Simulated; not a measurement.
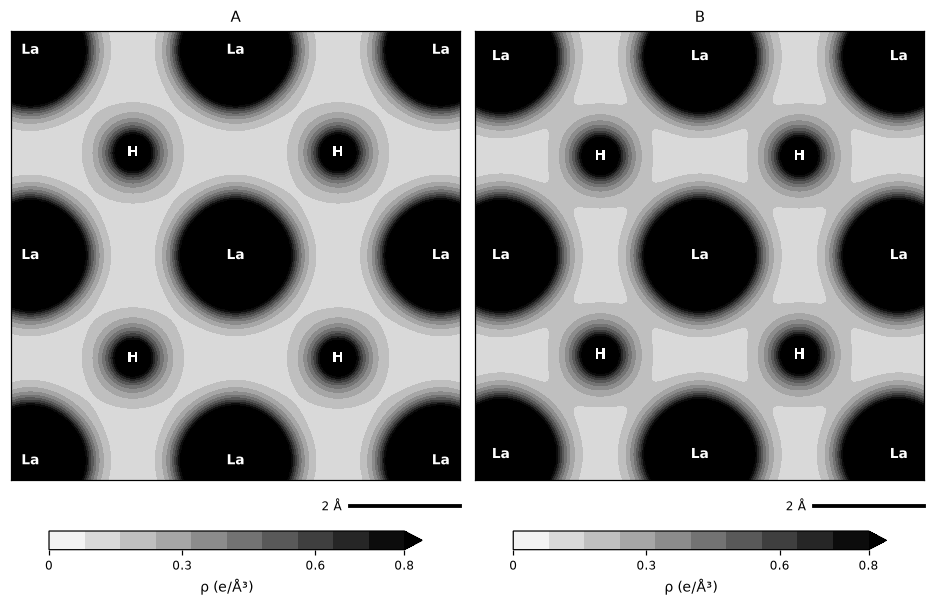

LaH. The valence electron density of two cells that differ in size, on the (101) plane of each (indices in the axes of the calculation cell), at one length scale and on one colour scale: A has 18.2 Å³ an atom and B 16.6.

Computed with DFT PBE, scalar-relativistic, plane waves, PAW.

What does the compression do to the bonding and the properties?

From the larger cell to the smaller, the shortest La–H contact goes from 2.63 to 2.55 Å, and the density at its midpoint from 0.23 to 0.28 e/Å³; the pressure goes from 0.0 to 6 GPa.

Of two timed runs behind this (inputs of 2 atoms), the shorter needed 2.7 s of wall time and the longer 6.3 s, on 1 to 3 threads of Arm Neoverse V1. The hosts were shared, so the times are rough. The program was a development build.
